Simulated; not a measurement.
Single-point calculation, with input and output: OsPd

- system: OsPd (Pm-3m, 2 atoms in the cell)
- method: DFT, PBE, plane waves, PAW, no spin polarisation

The structure was made by swapping elements on the sites of another compound; it need not be a known phase. Figures and captions count atoms from 1; the log counts them from 0 in places.

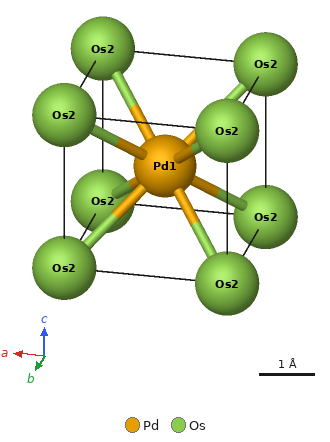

The structure (ball-and-stick view of the cell of the calculation, seen at an oblique angle; atoms are numbered from 1 in the order of the input).

**Input**
```yaml
crystal:
  lattice:
    - [3.0978384628, 0.0, 0.0]
    - [0.0, 3.0978384628, 0.0]
    - [0.0, 0.0, 3.0978384628]
  atoms:
    - { symbol: Pd, position: [0.5, 0.5, 0.5] }
    - { symbol: Os, position: [0.0, 0.0, 0.0] }
basis:
  ecutwfc: "29.4 Ry"
kpoints:
  mp_grid: { grid: [18, 18, 18] }
hamiltonian:
  xc: pbe
scf:
  occupations: { method: gaussian, width: 0.1 }
  initial_density: { chi_scale: 0.1 }
output:
  forces: true
  eigenvalues: true
  stress: true
```

Run on 1 thread of Intel Xeon @ 2.90GHz (Ice Lake), 192 GiB of memory available, shared host.

Command:
```bash
dft run input.yaml --threads 1 --pin off --max-ram 2560MiB --backend cpu --events-out ev --progress --plain --runs-dir out
```

**Log**
```
Warning: basis.ecutwfc = 400.00737781602356 eV is below the records' recommended 420 eV, and the density's cutoff is lower with it unless basis.ecutrho_ratio is high enough to keep the records' density cutoff: compare with a run at a higher cutoff
Engine: dft, x86_64-unknown-linux-gnu
Pseudopotentials: kind: paw
Pseudopotential: Pd, paw, valence charge 18, recommended cutoff 420 eV (normal), Pd.paw
Pseudopotential: Os, paw, valence charge 16, recommended cutoff 420 eV (normal), Os.paw
Functional definition: PBE
  parameter kappa = 0.804
  parameter beta = 0.06672455060314922
  exchange = pbe_x(kappa = kappa, mu = beta*pi^2/3)
  correlation = pbe_c(beta = beta)
Crystal: 2 atoms, lattice volume = 29.729 Å³
Basis set: ecut = 400.00737781602356 eV, 515 PW (Γ), exchange–correlation on 48×48×48 points (8 copies of the dense FFT grid, shifted against one another)
Bands: 21, of which v1, the nominal top of the filled ones, is band 17 counted from 1 (16 counted from 0)
Symmetry: 48 space group operations
Space group: Pm-3m (ITA 221), of the structure as read, at distance tolerance 3.1e-5 Å
k-points: 220 of 5832
Non-local potential: Pd, projectors of the file, l = 0: 2, l = 1: 2, l = 2: 2, l = 3: 1
Non-local potential: Os, projectors of the file, l = 0: 3, l = 1: 2, l = 2: 2, l = 3: 1
PAW form: soft (Blöchl's): semilocal exchange-correlation on the pseudo side does not see the compensation charge
PAW one-centre angular grid: Pd, 590 points (default); XC on 64 Gauss nodes
PAW one-centre angular grid: Os, 590 points (default); XC on 64 Gauss nodes
Initial density: superposition of atomic densities (chi_scale 0.1, normalization cell)
Initial wavefunctions: pseudopotential atomic-orbital guess
Functional: x = pbe(κ = 0.804, μ = 0.2195149727645171), c = pbe(β = 0.06672455060314922)
SCF iter   1: F=—  HF=-18360.997400 eV  |F-HF|=—  |Δ(HF+E_count)|=         —  Δρ=3.30e-1  dr2=5.37e1  ethr=3.10e-3  ⟨swp⟩=4.4  Hψ=17425  notcnv=0
preconditioner: auto → none  [metal: Δε(μ)=0.005 eV  Ē_g=7.190 eV  σ=0.100 eV  W_gap=0.03  n_scr=6 (ndim 8)  ℏωp=28.9 eV  f_vac=0.000  D(μ)=3.43/eV (n_scr^D=56)  sad-step TF]
SCF iter   2: F=—  HF=-18358.251268 eV  |F-HF|=—  |Δ(HF+E_count)|=    2.75e0  Δρ=2.11e-1  dr2=2.29e1  ethr=3.10e-3  ⟨swp⟩=2.5  Hψ=9433  notcnv=0  defer=9
SCF iter   3: F=—  HF=-18356.181929 eV  |F-HF|=—  |Δ(HF+E_count)|=    2.07e0  Δρ=5.92e-2  dr2=1.84e0  ethr=3.10e-3  ⟨swp⟩=2.1  Hψ=7468  notcnv=0  defer=9
SCF iter   4: F=—  HF=-18355.980452 eV  |F-HF|=—  |Δ(HF+E_count)|=   2.01e-1  Δρ=2.15e-2  dr2=1.68e-1  ethr=3.10e-3  ⟨swp⟩=2.0  Hψ=6972  notcnv=0  defer=22
SCF iter   5: F=—  HF=-18355.959636 eV  |F-HF|=—  |Δ(HF+E_count)|=   2.08e-2  Δρ=3.36e-3  dr2=4.42e-3  ethr=4.93e-4  ⟨swp⟩=1.5  Hψ=4846  notcnv=0  defer=22
SCF iter   6: F=—  HF=-18355.959061 eV  |F-HF|=—  |Δ(HF+E_count)|=   5.75e-4  Δρ=1.05e-3  dr2=4.51e-4  ethr=1.30e-5  ⟨swp⟩=2.3  Hψ=6608  notcnv=0  defer=22
SCF iter   7: F=—  HF=-18355.958994 eV  |F-HF|=—  |Δ(HF+E_count)|=   6.75e-5  Δρ=5.97e-5  dr2=9.46e-7  ethr=1.33e-6  ⟨swp⟩=1.1  Hψ=4653  notcnv=0  defer=22
SCF iter   8: F=—  HF=-18355.958989 eV  |F-HF|=—  |Δ(HF+E_count)|=   5.15e-6  Δρ=1.40e-5  dr2=4.76e-8  ethr=2.94e-10  ⟨swp⟩=5.9  Hψ=19552  notcnv=0
SCF iter   9: F=-18355.958989 eV  HF=-18355.958989 eV  |F-HF|=2.07e-9  |Δ(HF+E_count)|=   1.18e-8  Δρ=3.75e-6  dr2=3.03e-9  ethr=1.40e-10  ⟨swp⟩=2.1  Hψ=14621  notcnv=0
SCF 1 converged in 9 iterations: F = -18355.958989 eV  dr2 = 3.03e-9
  greatest PAW one-centre occupation: 1.000 electrons in one spin orbital (limit 2), on the Os atom at site 1 (counted from 0), in its partial waves of l = 0
```

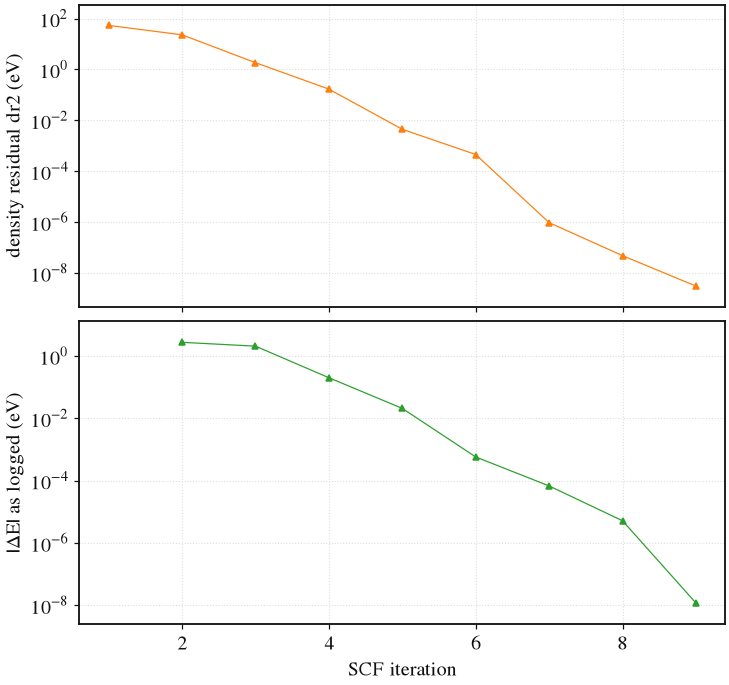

Convergence of the self-consistent field: density residual dr2 and size of the energy change against the SCF iteration. The residual falls at every step.

```
SCF converged after 9 iterations
Free energy (F): -18355.958989 eV
Harris-Foulkes:  -18355.958989 eV  (|F-HF|=2.07e-9)
Internal energy: -18355.947888 eV  (E = F + TS)
E sigma→0 (E₀):  -18355.953438 eV
Entropy (-TS):   -0.011101 eV (-5.550 meV/atom)
Fermi energy:    21.999702 eV
--- Per-component energies (eV) ---
  E_band       = -226.758848
  E_kinetic    = 1075.269229
  E_local      = -2618.031996  (includes V_loc(G=0)·N_el)
  E_nonlocal   = 213.427016
  E_hartree    = 1067.563622
  E_xc         = -434.902883
  E_vxc        = -495.038138  (∫ρ·V_xc dr)
  E_paw        = -12761.028789  (= ΣΔE_a)
  E_vpaw       = -537.513932  (= ΣTr[D̂ρ^β])
  E_aug_tail   = 0.000197  (compensation charges beyond the density's cutoff)
  E_ewald      = -4898.244284
  E_smearing   = -0.011101  (= −TS)
  E_closure    = 0.000000  (closes the sum)
  Σ components = -18355.958989   (vs F -18355.958989, Δ=0.00e0)
--- Forces (eV/Å), atoms counted from 1 ---
  atom   1  Pd     0.00000000     0.00000000    -0.00000000
  atom   2  Os    -0.00000000     0.00000000     0.00000000
  max |Σ_I F_I| component: 8.41e-30 eV/Å
--- Stress (GPa, compression-positive) ---
        0.013254       0.000000       0.000000
       -0.000000       0.013254       0.000000
        0.000000       0.000000       0.013254
  P = ⅓ Tr σ = 0.0133 GPa (0.133 kbar)
--- Band table (eV; the first three rows and the last of 220) ---
  k-point 0: bands = ["-63.9899", "-62.8069", "-28.5152", "-28.5152", "-28.5152", "-23.3233", "-23.3233", "-23.3233", "13.1008", "15.8979", "15.8979", "18.6370", "18.6370", "18.6370", "21.3622", "21.3622", "23.4218", "23.4218", "23.4218", "30.3879", "30.3879"]
  k-point 1: bands = ["-63.9897", "-62.8069", "-28.5168", "-28.5149", "-28.5149", "-23.3280", "-23.3234", "-23.3234", "13.1667", "15.9293", "15.9435", "18.6356", "18.6356", "18.6587", "21.3078", "21.3835", "23.2953", "23.2953", "23.3861", "30.0863", "30.5899"]
  k-point 2: bands = ["-63.9890", "-62.8069", "-28.5214", "-28.5138", "-28.5138", "-23.3412", "-23.3235", "-23.3235", "13.3615", "16.0233", "16.0760", "18.6329", "18.6329", "18.7230", "21.1481", "21.4453", "22.9579", "22.9579", "23.2816", "29.3127", "31.1526"]
  k-point 219: bands = ["-63.9723", "-62.7998", "-28.5576", "-28.5576", "-28.5576", "-23.4488", "-23.4488", "-23.4488", "17.6382", "17.6382", "17.6382", "18.2310", "18.2310", "18.2310", "20.5788", "20.5788", "23.3700", "23.3700", "28.8155", "29.4583", "30.7798"]
```

**Summary**

| quantity | value |
| --- | --- |
| outcome | converged |
| space group (tolerance 0.01 Å) | Pm-3m (221) |
| electrons treated | 34 |
| free energy | −18355.9590 eV |
| Fermi energy | 22.000 eV |
| gap on the k-point mesh | none (metallic) |
| pressure | 0.01 GPa |
| largest force (length of the vector) | under 0.001 eV/Å |
| wall time | 7.2 s |
| peak memory | 0.42 GiB |

**Notes**

Settings chosen away from the usual ones: basis.ecutwfc set to 29.4 Ry (from 420); scf.initial_density.chi_scale set to 0.1. These settings are looser than, or depart from, a standard set-up, so the numbers are not reference values for this system. The program warns: the cutoff is below the recommended one. Spin–orbit coupling is left out, which matters for Os.
